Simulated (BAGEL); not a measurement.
# [CuH4O2]+ ([Cu(H2O)2]+) at RI-MP2/def2-SVPD (density fitting with qzvpp-jkfit)

What is the energy change on altering one bond length of [CuH4O2]+ ([Cu(H2O)2]+) at RI-MP2/def2-SVPD (density fitting with qzvpp-jkfit)? 

Program for the calculation: BAGEL 1.2.2.

11 further runs of the same task are left out: 9 that didn't finish, 2 set aside as unsound or not needed.

### Step 1. The structure to begin with

The species is [CuH4O2]+ (7 atoms), meant as a singlet with charge +1. SMILES: `[OH2]->[Cu+]<-[OH2]`. The shape comes from GFN2-xTB, which is rough for such elements, and wasn't checked as a minimum. This is one conformer, not always the lowest.

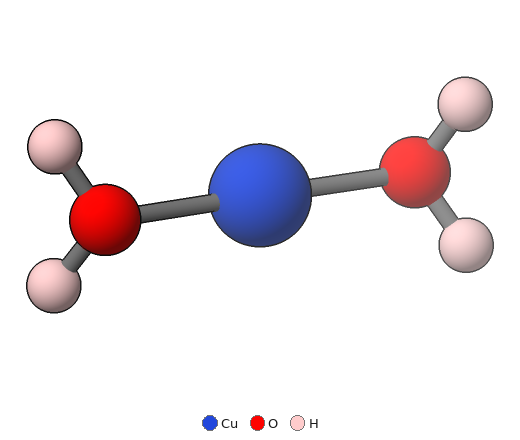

The structure, seen from a chosen angle (copper blue, oxygen red, hydrogen pink).

### Step 2. The energy at RI-MP2/def2-SVPD (density fitting with qzvpp-jkfit)

mp2.json

```json
{ "bagel" : [

{
  "title" : "molecule",
  "basis" : "def2-svpd.json",
  "df_basis" : "qzvpp-jkfit",
  "angstrom" : true,
  "geometry" : [
    { "atom" : "Cu", "xyz" : [       0.002710,      -0.001390,       0.000160 ] },
    { "atom" : "O", "xyz" : [       0.009320,       0.001250,       1.916820 ] },
    { "atom" : "H", "xyz" : [      -0.534190,       0.681520,       2.335310 ] },
    { "atom" : "H", "xyz" : [       0.879380,      -0.002430,       2.335600 ] },
    { "atom" : "O", "xyz" : [      -0.018310,       0.002750,      -1.916770 ] },
    { "atom" : "H", "xyz" : [      -0.892850,      -0.035840,      -2.325130 ] },
    { "atom" : "H", "xyz" : [       0.553930,      -0.645860,      -2.346000 ] }
  ]
},

{
  "title" : "hf",
  "charge" : 1
},

{
  "title" : "mp2",
  "charge" : 1,
  "ncore" : 7
}

]}
```

The basis set def2-SVPD is read from a file made from the Basis Set Exchange's data (not shown).

On the command line:

```bash
$ BAGEL_NUM_THREADS=1 BAGEL mp2.json > mp2.out
```

Standard output:

```text
* using 1 threads per process

  ===============================================================
  ===============================================================

  *** Geometry ***

  { "atom" : "Cu", "xyz" : [      0.005121,     -0.002627,      0.000302 ] },
  { "atom" : "O", "xyz" : [      0.017612,      0.002362,      3.622265 ] },
  { "atom" : "H", "xyz" : [     -1.009473,      1.287886,      4.413096 ] },
  { "atom" : "H", "xyz" : [      1.661787,     -0.004592,      4.413644 ] },
  { "atom" : "O", "xyz" : [     -0.034601,      0.005197,     -3.622170 ] },
  { "atom" : "H", "xyz" : [     -1.687242,     -0.067728,     -4.393859 ] },
  { "atom" : "H", "xyz" : [      1.046776,     -1.220499,     -4.433297 ] },

  Number of auxiliary basis functions:      490

  Since a DF basis is specified, we compute 2- and 3-index integrals:
    o Being stored without compression. Storage requirement is 0.049 GB

  Number of basis functions:      112
  Number of electrons      :       49

    * METHOD: MOLECULE                             0.23

  *** RHF ***

  === Nuclear Repulsion ===
   184.0922736133

      * DIIS with orbital gradients will be used.

  === RHF iteration (def2-svpd.json) ===
      0      -1789.86898920          0.02783853           0.08
      1      -1789.42402894          0.04283389           0.08
      2      -1790.47970253          0.00541792           0.08
      3      -1790.49342532          0.00150288           0.08
      4      -1790.49541951          0.00036858           0.08
      5      -1790.49555928          0.00007175           0.08
      6      -1790.49556632          0.00002247           0.08
      7      -1790.49556740          0.00000868           0.08
      8      -1790.49556765          0.00000400           0.08
      9      -1790.49556771          0.00000167           0.08
     10      -1790.49556772          0.00000061           0.08
     11      -1790.49556772          0.00000013           0.08
     12      -1790.49556772          0.00000003           0.08
     13      -1790.49556772          0.00000002           0.08
     14      -1790.49556772          0.00000001           0.08
    * SCF iteration converged.

    * Permanent dipole moment:
           (   -0.018026,     0.007929,     0.000054) a.u.

    * METHOD: HF                                   1.40

  *** RHF ***

  === Nuclear Repulsion ===
   184.0922736133

      * DIIS with orbital gradients will be used.

  === RHF iteration (def2-svpd.json) ===
      0      -1790.49556772          0.00000000           0.08
    * SCF iteration converged.

    * Permanent dipole moment:
           (   -0.018026,     0.007929,     0.000054) a.u.

  === DF-MP2 calculation ===

    * freezing 7 orbitals
    * 3-index integral transformation done
    * assembly done

      MP2 correlation energy:   -0.8202852052      0.08

      MP2 total energy:       -1791.3158529224

    * METHOD: MP2                                  0.25

  ===============================================================
```

Run time: 2.1 s. Hardware: 1 thread of Arm Neoverse V2, shared host; peak memory 0.15 GiB.

### Step 3. The distorted shape

input.json

```json
{ "bagel": [

{
  "title": "molecule",
  "basis": "def2-svpd.json",
  "df_basis": "qzvpp-jkfit",
  "angstrom": "true",
  "geometry": [
    { "atom": "Cu", "xyz": [      -0.127757,      -0.000838,      -0.062637 ] },
    { "atom": "O", "xyz": [      -0.121147,       0.001802,       1.854023 ] },
    { "atom": "H", "xyz": [      -0.664657,       0.682072,       2.272513 ] },
    { "atom": "H", "xyz": [       0.879380,      -0.002430,       2.335600 ] },
    { "atom": "O", "xyz": [      -0.148777,       0.003302,      -1.979567 ] },
    { "atom": "H", "xyz": [      -1.023317,      -0.035288,      -2.387927 ] },
    { "atom": "H", "xyz": [       0.423463,      -0.645308,      -2.408797 ] }
  ]
},

{
  "title": "hf",
  "charge": 1
},

{
  "title": "mp2",
  "charge": 1,
  "ncore": 7
}

]}
```

The basis set def2-SVPD is read from a file made from the Basis Set Exchange's data (not shown).

On the command line:

```bash
$ BAGEL_NUM_THREADS=1 BAGEL input.json > input.out
```

Standard output:

```text
* using 1 threads per process

  ===============================================================
  ===============================================================

  *** Geometry ***

  { "atom" : "Cu", "xyz" : [     -0.241426,     -0.001584,     -0.118367 ] },
  { "atom" : "O", "xyz" : [     -0.228935,      0.003405,      3.503596 ] },
  { "atom" : "H", "xyz" : [     -1.256020,      1.288929,      4.294427 ] },
  { "atom" : "H", "xyz" : [      1.661787,     -0.004592,      4.413644 ] },
  { "atom" : "O", "xyz" : [     -0.281148,      0.006240,     -3.740839 ] },
  { "atom" : "H", "xyz" : [     -1.933789,     -0.066685,     -4.512528 ] },
  { "atom" : "H", "xyz" : [      0.800229,     -1.219455,     -4.551967 ] },

  Number of auxiliary basis functions:      490

  Since a DF basis is specified, we compute 2- and 3-index integrals:
    o Being stored without compression. Storage requirement is 0.049 GB

  Number of basis functions:      112
  Number of electrons      :       49

    * METHOD: MOLECULE                             0.24

  *** RHF ***

  === Nuclear Repulsion ===
   183.2210224783

      * DIIS with orbital gradients will be used.

  === RHF iteration (def2-svpd.json) ===
      0      -1789.84194871          0.02791779           0.08
      1      -1789.33546904          0.04423937           0.08
      2      -1790.45870757          0.00558440           0.08
      3      -1790.47342548          0.00159179           0.08
      4      -1790.47569209          0.00040383           0.08
      5      -1790.47586068          0.00009511           0.08
      6      -1790.47586999          0.00003913           0.08
      7      -1790.47587135          0.00001627           0.08
      8      -1790.47587178          0.00000729           0.08
      9      -1790.47587186          0.00000416           0.08
     10      -1790.47587191          0.00000237           0.08
     11      -1790.47587192          0.00000148           0.08
     12      -1790.47587192          0.00000043           0.08
     13      -1790.47587192          0.00000022           0.08
     14      -1790.47587192          0.00000009           0.08
     15      -1790.47587192          0.00000004           0.08
     16      -1790.47587192          0.00000002           0.08
     17      -1790.47587192          0.00000001           0.08
     18      -1790.47587192          0.00000001           0.08
    * SCF iteration converged.

    * Permanent dipole moment:
           (   -0.122744,     0.017505,    -0.055527) a.u.

    * METHOD: HF                                   1.72

  *** RHF ***

  === Nuclear Repulsion ===
   183.2210224783

      * DIIS with orbital gradients will be used.

  === RHF iteration (def2-svpd.json) ===
      0      -1790.47587192          0.00000001           0.08
    * SCF iteration converged.

    * Permanent dipole moment:
           (   -0.122744,     0.017505,    -0.055527) a.u.

  === DF-MP2 calculation ===

    * freezing 7 orbitals
    * 3-index integral transformation done
    * assembly done

      MP2 correlation energy:   -0.8262329590      0.08

      MP2 total energy:       -1791.3021048798

    * METHOD: MP2                                  0.26

  ===============================================================
```

Wall time 2.4 s (1 thread of Arm Neoverse V2, shared host); peak memory 0.15 GiB.

### Step 4. Outcome

At RI-MP2/def2-SVPD (density fitting with qzvpp-jkfit), 7 core orbitals frozen:

| quantity | value |
| --- | --- |
| first shape: total energy | -1791.31585 Eh |
| first shape: correlation energy (7 core orbitals frozen) | -820.3 mEh |
| distorted shape: total energy | -1791.30210 Eh |
| distorted shape: correlation energy (7 core orbitals frozen) | -826.2 mEh |
| energy change with the O2–H4 bond stretched from 0.966 to 1.110 Å | 0.374 eV |

In words: With the O2–H4 bond stretched from 0.966 to 1.110 Å the energy rises by 0.37 eV (8.6 kcal/mol). The first shape isn't relaxed at this level, so the change isn't measured from a minimum.
